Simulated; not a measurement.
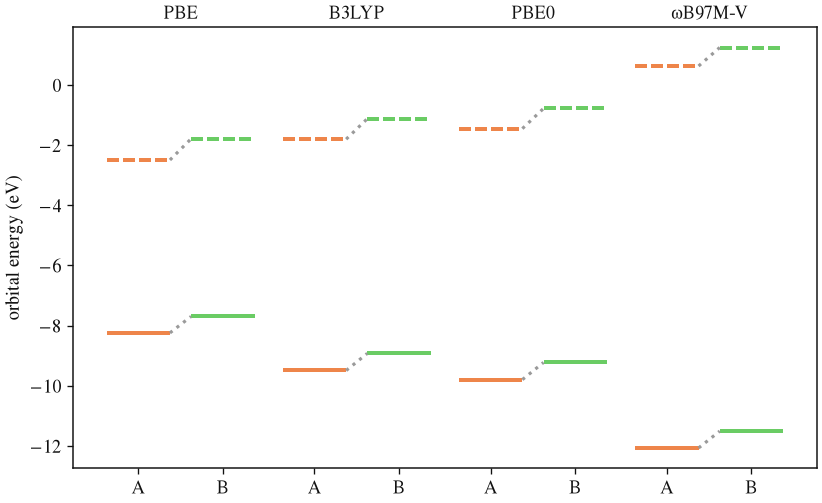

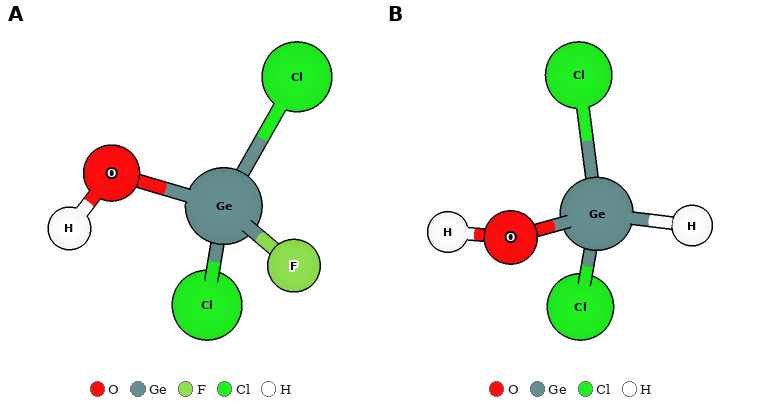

One change: A, GeHOCl₂F (SMILES [OH][Ge]([F])([Cl])[Cl]), becomes B, GeH₂OCl₂ (SMILES [OH][GeH]([Cl])[Cl]). F on Ge is replaced by H. HOMO (solid) and LUMO (dashed) computed in def2-TZVPP at PBE0-D4/def2-TZVP geometries, both minima by their frequencies, gas phase. Empty levels above zero depend strongly on the basis.

**What does the change do to HOMO and LUMO?**

PBE: the HOMO rises by 0.55 eV, the LUMO rises by 0.70 eV, and the separation goes from 5.75 to 5.90 eV. B3LYP: the HOMO rises by 0.57 eV, the LUMO rises by 0.68 eV, and the separation goes from 7.69 to 7.80 eV. PBE0: the HOMO rises by 0.57 eV, the LUMO rises by 0.67 eV, and the separation goes from 8.34 to 8.44 eV. ωB97M-V: the HOMO rises by 0.56 eV, the LUMO rises by 0.62 eV, and the separation goes from 12.70 to 12.75 eV.

**Do the functionals agree on the effect?**

They agree on the direction for both levels; the HOMO shift lies between 0.55 and 0.57 eV and the LUMO shift between 0.62 and 0.70 eV, while the separations themselves differ by up to 6.9 eV between functionals.
